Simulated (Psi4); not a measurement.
# C3H7 (methylethyl) at UPBE/6-311+G(d,p)

What is the energy change on altering one bond length of C3H7 (methylethyl) at UPBE/6-311+G**? 

Program for the calculation: Psi4 1.11.

3 further runs of the same task are left out: 3 set aside as unsound or not needed.

## Step 1: Starting point

The species is C3H7 (10 atoms), meant as a doublet with charge 0. As SMILES, `C[CH]C`. The coordinates come from a PBE0-D4/def2-TZVP relaxation.

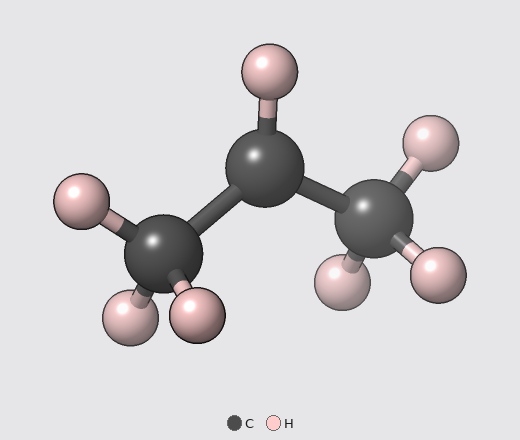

The structure, seen from a chosen angle (carbon dark grey, hydrogen pink).

## Step 2: Energy and forces at UPBE/6-311+G(d,p)

calc.dat

```
memory 1600 mb

molecule geom {
  0 2
  C     -0.670800     0.774700    -0.789100
  C      0.422000    -0.150000    -0.409900
  C      0.462500    -0.759500     0.939200
  H     -1.652400     0.364700    -0.523700
  H     -0.672300     0.993600    -1.858600
  H     -0.593400     1.739600    -0.262500
  H      1.301400    -0.211400    -1.041000
  H     -0.510700    -1.180900     1.217600
  H      1.208800    -1.552900     1.010400
  H      0.704900    -0.018000     1.717600
  symmetry c1
  no_reorient
  no_com
}

set basis 6-311+G**
set reference uks
set puream true
set e_convergence 1e-09
set d_convergence 1e-08
set scf_type pk
set dft_radial_points 99
set dft_spherical_points 590
set maxiter 100

E, wfn = gradient('pbe', return_wfn=True)
print_variables()
```

Started as:

```
$ psi4 calc.dat calc.out -n 1
```

calc.out:

```text
[...]
  Running in c1 symmetry.
[...]
  Nuclear repulsion =   75.722075135983431
[...]
  Multiplicity = 2
[...]
  Nalpha       = 13
  Nbeta        = 12
[...]
    Number of basis functions: 108
[...]
   @UKS iter   1:  -117.68273059814980   -1.49642e-02   1.02615e-02 ADIIS/DIIS
[...]
   @UKS iter  13:  -118.33031090747214   -6.63647e-12   8.94331e-09 DIIS
[...]
   @S^2 Observed:                7.534112257E-01
[...]
    Orbital Energies [Eh]
    ---------------------
    Alpha Occupied:
       1A     -9.885125     2A     -9.871124     3A     -9.871115
       4A     -0.713015     5A     -0.626241     6A     -0.512102
       7A     -0.407470     8A     -0.384410     9A     -0.366414
      10A     -0.341932    11A     -0.314312    12A     -0.306494
      13A     -0.148255
    Alpha Virtual:
      14A     -0.005362    15A      0.017788    16A      0.020228
      17A      0.034145    18A      0.051669    19A      0.061622
      20A      0.069238    21A      0.069397    22A      0.090559
      23A      0.102471    24A      0.106041    25A      0.123365
[...]
  @UKS Final Energy:  -118.33031090747214
   => Energetics <=
    Nuclear Repulsion Energy =             75.7220751359834310
    One-Electron Energy =                -307.4612304217505425
    Two-Electron Energy =                 132.1114646731540176
    DFT Exchange-Correlation Energy =     -18.7026202948590452
    Empirical Dispersion Energy =           0.0000000000000000
    VV10 Nonlocal Energy =                  0.0000000000000000
    Total Energy =                       -118.3303109074721391
[...]
 Multipole Moments:
 ------------------------------------------------------------------------------------
     Multipole            Electronic (a.u.)      Nuclear  (a.u.)        Total (a.u.)
 ------------------------------------------------------------------------------------
 L = 1.  Multiply by 2.5417464519 to convert [e a0] to [Debye]
 Dipole X            :         -2.0293732            2.0191724           -0.0102008
 Dipole Y            :          1.3497804           -1.2738644            0.0759161
 Dipole Z            :          2.5288386           -2.4547542            0.0740844
 Magnitude           :                                                    0.1065636
[...]
  -Total Gradient:
     Atom            X                  Y                   Z
    ------   -----------------  -----------------  -----------------
       1       -0.001198548425     0.001451181718     0.000859686189
       2        0.000658608657     0.000505371478    -0.000036097969
       3       -0.000404488140     0.000398712969     0.001921082476
       4        0.005469807963     0.001701786723    -0.001464635566
       5        0.000220732076    -0.001491192471     0.005457600257
       6        0.000083142392    -0.005575151405    -0.002781690925
       7       -0.004763864445     0.000501617390     0.003573180343
       8        0.005078147478     0.002182889735    -0.001998963838
       9       -0.003919217492     0.004102323447    -0.000777014029
      10       -0.001223946929    -0.003777124364    -0.004753023527
[...]
```

Run time: 62 s. Hardware: 1 thread of Intel Xeon Platinum 8488C (Sapphire Rapids), shared host; peak memory 0.62 GiB.

## Step 3: The distorted shape: the energy at UPBE/6-311+G(d,p)

run.py

```python
import psi4

psi4.set_memory(1600000000)
psi4.set_num_threads(1)
psi4.core.set_output_file('c3h7.out', False)

molecule = psi4.geometry("""
0 2
C
C 1 1.480903
C 2 1.480946 1 120.69243
H 1 1.096392 2 111.4187 3 -47.93487
H 1 1.091673 4 108.11374 2 123.67582
H 1 1.101967 5 107.01887 4 -113.72386
H 2 1.084159 1 119.00379 5 23.88601
H 3 1.09645 2 111.42036 7 -145.24352
H 3 1.9648 8 108.11541 2 -123.69202
H 3 1.102037 8 105.93118 2 121.88068
units angstrom
symmetry c1
""")

options = {'basis': '6-311+G**', 'reference': 'uks', 'puream': True, 'e_convergence': 1e-09, 'd_convergence': 1e-08, 'scf_type': 'pk', 'dft_radial_points': 99, 'dft_spherical_points': 590, 'maxiter': 100}
psi4.set_options(options)

e, wfn = psi4.energy('PBE', return_wfn=True)
psi4.oeprop(wfn, 'WIBERG_LOWDIN_INDICES', 'QUADRUPOLE', 'DIPOLE', title='PBE')
print(f'total energy {e:.8f} hartree = {e * 27.211386:.5f} eV')
```

Started as:

```
$ python run.py
```

c3h7.out:

```text
[...]
  Running in c1 symmetry.
[...]
  Nuclear repulsion =   73.606344925719583
[...]
  Multiplicity = 2
[...]
  Nalpha       = 13
  Nbeta        = 12
[...]
    Number of basis functions: 108
[...]
   @UKS iter   1:  -117.31305315523178    1.93231e-01   1.11373e-02 ADIIS/DIIS
[...]
   @UKS iter  16:  -118.21536774916649   -1.66267e-12   5.60919e-09 DIIS
[...]
   @S^2 Observed:                7.611191569E-01
[...]
    Orbital Energies [Eh]
    ---------------------
    Alpha Occupied:
       1A     -9.923363     2A     -9.902197     3A     -9.886230
       4A     -0.723391     5A     -0.625000     6A     -0.518801
       7A     -0.406484     8A     -0.391939     9A     -0.371415
      10A     -0.353131    11A     -0.321450    12A     -0.252201
      13A     -0.161497
    Alpha Virtual:
      14A     -0.094789    15A     -0.002664    16A      0.015718
      17A      0.026624    18A      0.030968    19A      0.051208
      20A      0.064544    21A      0.067938    22A      0.075782
      23A      0.091355    24A      0.095551    25A      0.119053
[...]
  @UKS Final Energy:  -118.21536774916649
   => Energetics <=
    Nuclear Repulsion Energy =             73.6063449257195828
    One-Electron Energy =                -302.9508747236081945
    Two-Electron Energy =                 129.6587909699948113
    DFT Exchange-Correlation Energy =     -18.5296289212726890
    Empirical Dispersion Energy =           0.0000000000000000
    VV10 Nonlocal Energy =                  0.0000000000000000
    Total Energy =                       -118.2153677491664894
[...]
 Multipole Moments:
 ------------------------------------------------------------------------------------
     Multipole            Electronic (a.u.)      Nuclear  (a.u.)        Total (a.u.)
 ------------------------------------------------------------------------------------
 L = 1.  Multiply by 2.5417464519 to convert [e a0] to [Debye]
 Dipole X            :         -0.0752703           -0.0799656           -0.1552359
 Dipole Y            :          0.7377503           -0.7088718            0.0288785
 Dipole Z            :         -0.8164668            0.2093354           -0.6071314
 Magnitude           :                                                    0.6273282
 L = 2.  Multiply by 1.3450342976 to convert [e a0^2] to [Debye ang]
 Quadrupole XX       :        -28.0810320           11.4332866          -16.6477454
 Quadrupole XY       :          1.2036323           -1.2121458           -0.0085136
[...]
```

The script printed:

```text
total energy -118.21536775 hartree = -3216.80400 eV
```

Run time: 61 s. Hardware: 1 thread of Intel Xeon Platinum 8488C (Sapphire Rapids), shared host; peak memory 0.62 GiB.

## Step 4: What came out

At UPBE/6-311+G**:

| quantity | value |
| --- | --- |
| first shape: total energy | -118.33031 Eh |
| first shape: dipole moment | 0.27 D |
| first shape: HOMO energy (highest over α and β) | -4.03 eV |
| first shape: LUMO energy (lowest over α and β) | -2.06 eV |
| first shape: ⟨S²⟩ | 0.753 |
| first shape: largest force on an atom | 0.320 eV/Å |
| distorted shape: total energy | -118.21537 Eh |
| distorted shape: dipole moment | 1.59 D |
| distorted shape: HOMO energy (highest over α and β) | -4.39 eV |
| distorted shape: LUMO energy (lowest over α and β) | -2.78 eV |
| distorted shape: ⟨S²⟩ | 0.761 |
| energy change with the C3–H9 bond stretched from 1.092 to 1.965 Å | 3.128 eV |

What this shows: With the C3–H9 bond stretched from 1.092 to 1.965 Å the energy rises by 3.13 eV (302 kJ/mol). The first shape isn't relaxed at this level, so the change isn't measured from a minimum. The largest force (first shape) is 0.32 eV/Å: the shape isn't a stationary point for this species at this level.
